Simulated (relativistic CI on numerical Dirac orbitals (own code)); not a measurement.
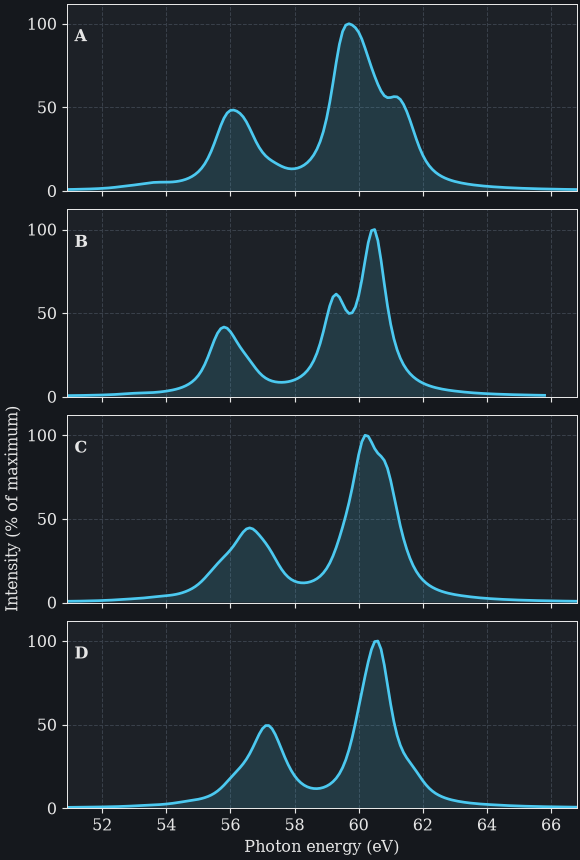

M₂,₃ X-ray absorption of Fe²⁺, [Ar] 3d⁶, in 4 environments. Multiplet model: relativistic Dirac–Coulomb–Breit theory, one configuration a step, Slater integrals scaled by 0.8, 10 K, Voigt broadening (Lorentzian 0.8 eV, Gaussian 0.3 eV full widths), computed with a radial Dirac CI code.

(1) a field of D4h symmetry with 10Dq = 10,750, Ds = 1,070, Dt = 880 cm⁻¹
(2) a field of D4h symmetry with 10Dq = 10,750, Ds = 2,360, Dt = 880 cm⁻¹
(3) a field of D4h symmetry with 10Dq = 10,750, Ds = −1,500, Dt = 880 cm⁻¹
(4) no crystal field (free ion)

> Which panel belongs to which field?

A is (2), maxima at 56.1 eV (48), 59.7 eV (100) and 61.1 eV (56); B is (4), maxima at 55.8 eV (42), 59.3 eV (61) and 60.5 eV (100); C is (1), maxima at 56.6 eV (45) and 60.2 eV (100); D is (3), maxima at 57.2 eV (49) and 60.6 eV (100) (heights in % of each maximum). The ground-state spin is S = 2.00 in all.

Limits of the model: free-ion energies, so absolute edge positions are off by a few eV from solids; core and valence shell share one n, so the strongest features autoionise and are far broader and can lie several eV off in experiment.
